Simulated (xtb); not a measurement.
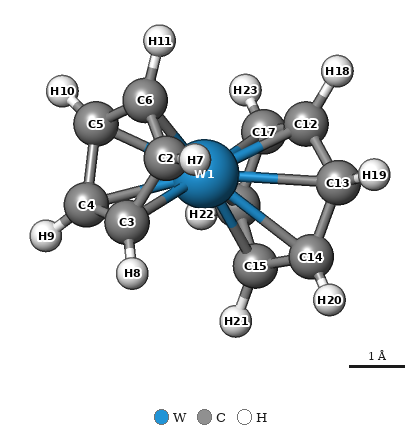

**Figure 1.** The structure as given in the input (ball-and-stick view, seen at a tilt; atoms are numbered from 1 in the order of the input). Sticks mark near contacts. Bond lengths as drawn: C–C 1.29 to 1.51 Å, C–H 0.96 to 1.16 Å and C–W 2.21 to 2.52 Å.

# C11H11W: geometry relaxation (part 1 of 4)

C11H11W (WCp(C6H6)), multiplicity 2, computed with GFN2-xTB (xtb 6.7.1).

Input (input.xyz):
```
23
WCp(C6H6)
W      0.004360     0.050200     0.181210
C      1.172650     0.075380     2.088980
C      0.418770    -1.157550     2.154450
C     -0.884880    -0.878750     2.099010
C     -1.018080     0.623620     2.061630
C      0.315030     1.111930     2.092080
H      2.259750     0.062700     2.308390
H      0.912960    -2.102720     2.251040
H     -1.687800    -1.520570     2.275850
H     -1.923710     1.165280     2.226230
H      0.544060     2.219830     2.162820
C      0.341990     1.317320    -1.734580
C      1.426930     0.289090    -1.814410
C      0.992250    -1.107670    -1.809140
C     -0.412860    -1.359620    -1.693290
C     -1.415420    -0.251950    -1.881240
C     -0.930810     1.131330    -1.821380
H      0.883020     2.339270    -1.829130
H      2.472100     0.474680    -1.766150
H      1.565400    -1.865830    -1.922860
H     -0.884970    -2.387230    -1.819880
H     -2.430920    -0.446030    -1.890360
H     -1.663500     1.878020    -1.836730
```

Launch command:
```bash
xtb input.xyz --uhf 1 --opt loose > out.txt 2> xtb.err
```

Output:
```
* xtb version 6.7.1
   ID    Z sym.   atoms
    1   74 W      1
    2    6 C      2-6, 12-17
    3    1 H      7-11, 18-23

           -------------------------------------------------
          |                Calculation Setup                |
           -------------------------------------------------

          program call               : xtb input.xyz --uhf 1 --opt loose
          coordinate file            : input.xyz
          omp threads                :                     1

           -------------------------------------------------
          |                 G F N 2 - x T B                 |
           -------------------------------------------------

      * Hamiltonian:
        H0-scaling (s, p, d)           1.850000    2.230000    2.230000
        zeta-weighting                 0.500000
      * Dispersion:
        s8                             2.700000
        a1                             0.520000
        a2                             5.000000
        s9                             5.000000
      * Repulsion:
        kExp                           1.500000    1.000000
        rExp                           1.000000
      * Coulomb:
        alpha                          2.000000
        third order                    shell-resolved
        anisotropic                    true
        a3                             3.000000
        a5                             4.000000
        cn-shift                       1.200000
        cn-exp                         4.000000
        max-rad                        5.000000

          ...................................................
          :                      SETUP                      :
          :.................................................:
          :  # basis functions                  65          :
          :  # atomic orbitals                  64          :
          :  # shells                           36          :
          :  # electrons                        61          :
          :  max. iterations                   250          :
          :  Hamiltonian                  GFN2-xTB          :
          :  restarted?                      false          :
          :  GBSA solvation                  false          :
          :  PC potential                    false          :
          :  electronic temp.          300.0000000     K    :
          :  accuracy                    1.0000000          :
          :  -> integral cutoff          0.2500000E+02      :
          :  -> integral neglect         0.1000000E-07      :
          :  -> SCF convergence          0.1000000E-05 Eh   :
          :  -> wf. convergence          0.1000000E-03 e    :
          :  Broyden damping             0.4000000          :
          :  net charge                          0          :
          :  unpaired electrons                  1          :
          ...................................................

 iter      E             dE          RMSdq      gap      omega  full diag
   1    -25.2539897 -0.252540E+02  0.156E+01    3.13       0.0  T
   2    -21.2862739  0.396772E+01  0.150E+01    0.58       1.0  T
   3    -28.5934688 -0.730719E+01  0.390E+01    0.84       1.0  T
   4    -31.2301247 -0.263666E+01  0.126E+01    0.90       1.0  T
   5    -31.7664487 -0.536324E+00  0.918E+00    1.43       1.0  T
   6    -31.8717079 -0.105259E+00  0.347E+00    2.51       1.0  T
   7    -31.8299354  0.417725E-01  0.436E+00    2.46       1.0  T
   8    -31.9081697 -0.782343E-01  0.295E+00    2.28       1.0  T
   9    -31.9374462 -0.292765E-01  0.308E+00    2.27       1.0  T
  10    -32.0060278 -0.685816E-01  0.195E+00    2.18       1.0  T
  11    -32.0848089 -0.787811E-01  0.249E+00    1.64       1.0  T
  12    -32.0938785 -0.906965E-02  0.186E+00    1.62       1.0  T
  13    -32.1039012 -0.100227E-01  0.803E-01    1.71       1.0  T
  14    -32.0879940  0.159073E-01  0.204E+00    1.62       1.0  T
  15    -32.1062270 -0.182331E-01  0.377E-01    1.70       1.0  T
  16    -32.1065312 -0.304135E-03  0.265E-01    1.71       1.0  T
  17    -32.1066945 -0.163339E-03  0.167E-01    1.70       1.0  T
  18    -32.1066781  0.164354E-04  0.182E-01    1.70       1.0  T
  19    -32.1067845 -0.106402E-03  0.814E-02    1.71       1.0  T
  20    -32.1068102 -0.256968E-04  0.240E-02    1.71       1.0  T
  21    -32.1068121 -0.193068E-05  0.877E-03    1.71       2.4  T
  22    -32.1068124 -0.349770E-06  0.405E-03    1.71       5.1  T
  23    -32.1068125 -0.563555E-07  0.245E-03    1.71       8.5  T
  24    -32.1068125 -0.230086E-07  0.121E-04    1.71     172.9  T
  25    -32.1068125  0.636398E-09  0.417E-04    1.71      50.0  T

   *** convergence criteria satisfied after 25 iterations ***

         #    Occupation            Energy/Eh            Energy/eV
      -------------------------------------------------------------
         1        2.0000           -0.7071004             -19.2412
       ...           ...                  ...                  ...
        25        2.0000           -0.4184880             -11.3876
        26        2.0000           -0.3987959             -10.8518
        27        2.0000           -0.3897131             -10.6046
        28        2.0000           -0.3690454             -10.0422
        29        1.9985           -0.3086511              -8.3988
        30        1.8114           -0.3038806              -8.2690
        31        1.1901           -0.3011173              -8.1938 (HOMO)
        32                         -0.2383062              -6.4846 (LUMO)
        33                         -0.2141532              -5.8274
        34                         -0.2007032              -5.4614
        35                         -0.1890667              -5.1448
        36                         -0.1390249              -3.7831
       ...                                ...                  ...
        64                          4.1536699             113.0271
      -------------------------------------------------------------
                  HL-Gap            0.0628111 Eh            1.7092 eV
             Fermi-level           -0.2861029 Eh           -7.7853 eV

 SCC (total)                   0 d,  0 h,  0 min,  0.049 sec
 SCC setup                      ...        0 min,  0.000 sec (  0.361%)
 Dispersion                     ...        0 min,  0.000 sec (  0.506%)
 classical contributions        ...        0 min,  0.000 sec (  0.112%)
 integral evaluation            ...        0 min,  0.004 sec (  9.205%)
 iterations                     ...        0 min,  0.032 sec ( 66.074%)
 molecular gradient             ...        0 min,  0.011 sec ( 22.871%)
 printout                       ...        0 min,  0.000 sec (  0.830%)

         :::::::::::::::::::::::::::::::::::::::::::::::::::::
         ::                     SUMMARY                     ::
         :::::::::::::::::::::::::::::::::::::::::::::::::::::
         :: total energy             -31.539528634997 Eh    ::
         :: gradient norm              0.370261621558 Eh/a0 ::
         :: HOMO-LUMO gap              1.709176944763 eV    ::
         ::.................................................::
         :: SCC energy               -32.106554228356 Eh    ::
         :: -> isotropic ES           -0.012653701223 Eh    ::
         :: -> anisotropic ES          0.001971519567 Eh    ::
         :: -> anisotropic XC          0.016583030049 Eh    ::
         :: -> dispersion             -0.022031708646 Eh    ::
         :: repulsion energy           0.567025593359 Eh    ::
         :: add. restraining           0.000000000000 Eh    ::
         :: total charge               0.000000000000 e     ::
         :::::::::::::::::::::::::::::::::::::::::::::::::::::

      -----------------------------------------------------------
     |                   =====================                   |
     |                        A N C O P T                        |
     |                   =====================                   |
     |               Approximate Normal Coordinate               |
     |                Rational Function Optimizer                |
      -----------------------------------------------------------
      -----------------------------------------------------------
     |                   =====================                   |
     |                        A N C O P T                        |
     |                   =====================                   |
     |               Approximate Normal Coordinate               |
     |                Rational Function Optimizer                |
      -----------------------------------------------------------

          ...................................................
          :                      SETUP                      :
          :.................................................:
          :   optimization level             loose          :
          :   max. optcycles                   200          :
          :   ANC micro-cycles                  20          :
          :   degrees of freedom                63          :
          :.................................................:
          :   RF solver                   davidson          :
          :   write xtbopt.log                true          :
          :   linear?                        false          :
          :   energy convergence         0.5000000E-04 Eh   :
          :   grad. convergence          0.4000000E-02 Eh/α :
          :   maxmium RF displ.          1.0000000          :
          :   Hlow (freq-cutoff)         0.1000000E-01      :
          :   Hmax (freq-cutoff)         5.0000000          :
          :   S6 in model hess.         20.0000000          :
          ...................................................

generating ANC from exact Hessian ...
Using Lindh-Hessian (1995)
 Shifting diagonal of input Hessian by    9.6451166841926700E-003
 Lowest  eigenvalues of input Hessian
    0.000000    0.000000    0.000000    0.000000    0.000000    0.000000
    0.010000    0.010432    0.010528    0.017543    0.018239    0.019122
    0.022218    0.024113    0.030296    0.031903    0.032756    0.040375
 Highest eigenvalues
    1.656176    1.674817    1.747904    1.892876    1.967871    2.109259

........................................................................
.............................. CYCLE    1 ..............................
........................................................................

 iter      E             dE          RMSdq      gap      omega  full diag
   1    -32.1068125 -0.321068E+02  0.568E-05    1.71       0.0  T
   2    -32.1068125  0.103238E-07  0.162E-03    1.71      12.9  T
   3    -32.1068125 -0.101158E-07  0.221E-04    1.71      94.5  T
   4    -32.1068125 -0.217199E-09  0.164E-05    1.71    1273.6  T
     SCC iter.                  ...        0 min,  0.006 sec
     gradient                   ...        0 min,  0.011 sec
 * total energy  :   -31.5395286 Eh     change       -0.7144649E-09 Eh
   gradient norm :     0.3702615 Eh/α   predicted     0.0000000E+00 (-100.00%)
   displ. norm   :     0.3527476 α      lambda       -0.9835726E-01
   maximum displ.:     0.1235054 α      in ANC's #41, #60, #29, ...

........................................................................
.............................. CYCLE    2 ..............................
........................................................................

 iter      E             dE          RMSdq      gap      omega  full diag
   1    -32.1213959 -0.321214E+02  0.107E+00    2.23       0.0  T
   2    -31.9766690  0.144727E+00  0.754E+00    2.11       1.0  T
   3    -32.1149451 -0.138276E+00  0.196E+00    2.16       1.0  T
   4    -32.1225253 -0.758026E-02  0.804E-01    2.19       1.0  T
   5    -32.0507958  0.717295E-01  0.417E+00    2.16       1.0  T
   6    -32.1239355 -0.731396E-01  0.418E-01    2.23       1.0  T
   7    -32.1177008  0.623465E-02  0.121E+00    2.17       1.0  T
   8    -32.1232541 -0.555324E-02  0.472E-01    2.16       1.0  T
   9    -32.1250297 -0.177564E-02  0.111E-01    2.21       1.0  T
  10    -32.1250274  0.234427E-05  0.123E-01    2.20       1.0  T
  11    -32.1250656 -0.382857E-04  0.731E-02    2.20       1.0  T
  12    -32.1250964 -0.307871E-04  0.255E-02    2.20       1.0  T
  13    -32.1251019 -0.552122E-05  0.211E-02    2.20       1.0  T
  14    -32.1251033 -0.131933E-05  0.121E-02    2.20       1.7  T
  15    -32.1251039 -0.614221E-06  0.615E-03    2.20       3.4  T
  16    -32.1251041 -0.199495E-06  0.507E-03    2.20       4.1  T
  17    -32.1251042 -0.126103E-06  0.232E-03    2.20       9.0  T
  18    -32.1251042 -0.367265E-07  0.714E-04    2.20      29.2  T
  19    -32.1251042 -0.325913E-08  0.158E-04    2.20     131.7  T
     SCC iter.                  ...        0 min,  0.023 sec
     gradient                   ...        0 min,  0.012 sec
 * total energy  :   -31.6040203 Eh     change       -0.6449164E-01 Eh
   gradient norm :     0.1344398 Eh/α   predicted    -0.5530696E-01 ( -14.24%)
   displ. norm   :     0.2747933 α      lambda       -0.2345081E-01
   maximum displ.:     0.0777409 α      in ANC's #36, #11, #3, ...

........................................................................
.............................. CYCLE    3 ..............................
........................................................................

 iter      E             dE          RMSdq      gap      omega  full diag
   1    -32.1398588 -0.321399E+02  0.937E-01    2.48       0.0  T
   2    -32.0692556  0.706033E-01  0.510E+00    2.42       1.0  T
   3    -32.1306654 -0.614099E-01  0.162E+00    2.47       1.0  T
   4    -32.1222744  0.839105E-02  0.226E+00    2.47       1.0  T
   5    -32.1389777 -0.167033E-01  0.112E+00    2.48       1.0  T
   6    -32.1401301 -0.115243E-02  0.693E-01    2.47       1.0  T
   7    -32.1420447 -0.191463E-02  0.253E-01    2.47       1.0  T
   8    -32.1422738 -0.229051E-03  0.131E-01    2.49       1.0  T
   9    -32.1421850  0.887952E-04  0.156E-01    2.47       1.0  T
  10    -32.1423496 -0.164603E-03  0.565E-02    2.47       1.0  T
  11    -32.1423735 -0.239256E-04  0.318E-02    2.48       1.0  T
  12    -32.1423769 -0.334163E-05  0.979E-03    2.48       2.1  T
  13    -32.1423773 -0.458786E-06  0.936E-03    2.48       2.2  T
  14    -32.1423776 -0.233659E-06  0.347E-03    2.48       6.0  T
  15    -32.1423776 -0.794313E-07  0.294E-03    2.48       7.1  T
  16    -32.1423777 -0.377660E-07  0.186E-03    2.48      11.2  T
  17    -32.1423777 -0.148249E-07  0.118E-03    2.48      17.6  T
  18    -32.1423777 -0.800596E-08  0.287E-04    2.48      72.6  T
  19    -32.1423777 -0.808178E-09  0.563E-05    2.48     370.3  T
     SCC iter.                  ...        0 min,  0.024 sec
     gradient                   ...        0 min,  0.011 sec
 * total energy  :   -31.6162501 Eh     change       -0.1222985E-01 Eh
   gradient norm :     0.0291347 Eh/α   predicted    -0.1261081E-01 (   3.12%)
   displ. norm   :     0.2218757 α      lambda       -0.3373886E-02
   maximum displ.:     0.1152944 α      in ANC's #14, #3, #13, ...

........................................................................
.............................. CYCLE    4 ..............................
........................................................................

 iter      E             dE          RMSdq      gap      omega  full diag
   1    -32.1403455 -0.321403E+02  0.325E-01    2.47       0.0  T
   2    -32.0975808  0.427647E-01  0.376E+00    2.44       1.0  T
   3    -32.1158877 -0.183069E-01  0.238E+00    2.46       1.0  T
   4    -32.1377234 -0.218357E-01  0.790E-01    2.46       1.0  T
   5    -32.1396865 -0.196308E-02  0.461E-01    2.47       1.0  T
   6    -32.1396534  0.331271E-04  0.582E-01    2.48       1.0  T
   7    -32.1404423 -0.788901E-03  0.176E-01    2.47       1.0  T
   8    -32.1403031  0.139198E-03  0.164E-01    2.46       1.0  T
   9    -32.1405615 -0.258460E-03  0.578E-02    2.48       1.0  T
  10    -32.1405916 -0.300151E-04  0.202E-02    2.47       1.0  T
  11    -32.1405925 -0.918465E-06  0.192E-02    2.47       1.1  T
  12    -32.1405941 -0.158333E-05  0.104E-02    2.47       2.0  T
  13    -32.1405948 -0.715531E-06  0.485E-03    2.47       4.3  T
  14    -32.1405949 -0.121090E-06  0.312E-03    2.47       6.7  T
  15    -32.1405949 -0.543380E-07  0.188E-03    2.47      11.1  T
  16    -32.1405950 -0.282286E-07  0.720E-04    2.47      29.0  T
  17    -32.1405950 -0.439899E-08  0.183E-04    2.47     113.8  T
     SCC iter.                  ...        0 min,  0.029 sec
     gradient                   ...        0 min,  0.015 sec
 * total energy  :   -31.6172744 Eh     change       -0.1024225E-02 Eh
   gradient norm :     0.0193432 Eh/α   predicted    -0.1770040E-02 (  72.82%)
   displ. norm   :     0.1173422 α      lambda       -0.1156428E-02
   maximum displ.:     0.0581147 α      in ANC's #3, #6, #13, ...

........................................................................
.............................. CYCLE    5 ..............................
........................................................................
```

The xtb run behind this (23 atoms in its input) took 0.45 s of wall time on one thread of Intel Xeon at 2.5 GHz (Skylake/Cascade Lake). The host was shared, so the time is rough.
